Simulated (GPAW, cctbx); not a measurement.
# Spherical atoms fitted to a bonded crystal: BaLiF₃

BaLiF₃ (space group Pm3̄m, No. 221), with a = 4.030 Å. X-ray intensities were simulated from a density by PBE in GPAW (a 550 eV cutoff and 5 × 5 × 5 k-points), with known thermal motion and noise (60,000 counts for the strongest reflection, and 0.5 % on top), and then refined in cctbx with spherical atoms, as is usual. The goodness of fit tells how far the misfit exceeds the noise, for three ranges of the data; d is the spacing of the reflecting planes.

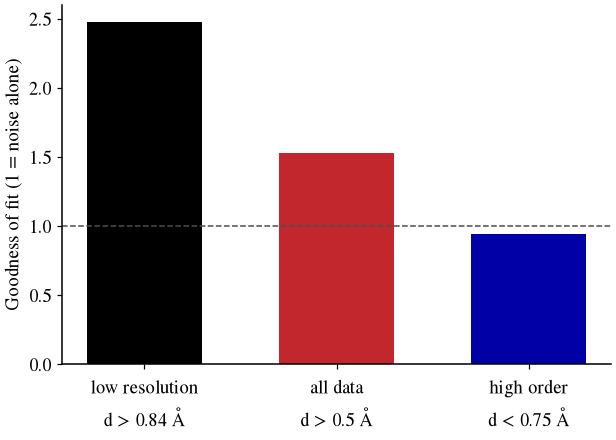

With the low-resolution data alone the goodness of fit is 2.5, with the high-order data 0.9. The shared and shifted outer electrons show at low angles; at high angles the cores do nearly all of the scattering, and they stay spherical. In all three fits the displacement parameters stay within 5 % or three standard uncertainties of the true ones.

```
          data  unique reflections  goodness of fit  R1 (%)
low resolution                  23             2.48    0.29
      all data                  79             1.53    0.20
    high order                  49             0.94    0.14
```

The run says nothing on whether this crystal structure is the stable one.

Wall times of the underlying runs (BaLiF3), on shared hosts:

| program | run | level | atoms | k-mesh | cutoff | hardware | runs | wall time |
| --- | --- | --- | --- | --- | --- | --- | --- | --- |
| GPAW | SCF and density | PBE | 5 | 5×5×5 | 550 eV | 4 MPI ranks of Intel Xeon Platinum 8559C (Emerald Rapids) | 1 | 6.1 s |
| cctbx | simulated reflections | – | – | – | – | 1 thread of Intel Xeon Platinum 8559C (Emerald Rapids) | 1 | 0.18 s |
| cctbx | refinement | – | – | – | – | 1 thread of Intel Xeon Platinum 8559C (Emerald Rapids) | 3 | 0.24 to 0.25 s each |

Each time is that of one step. Some steps read the files of earlier runs, which need not all be listed here.
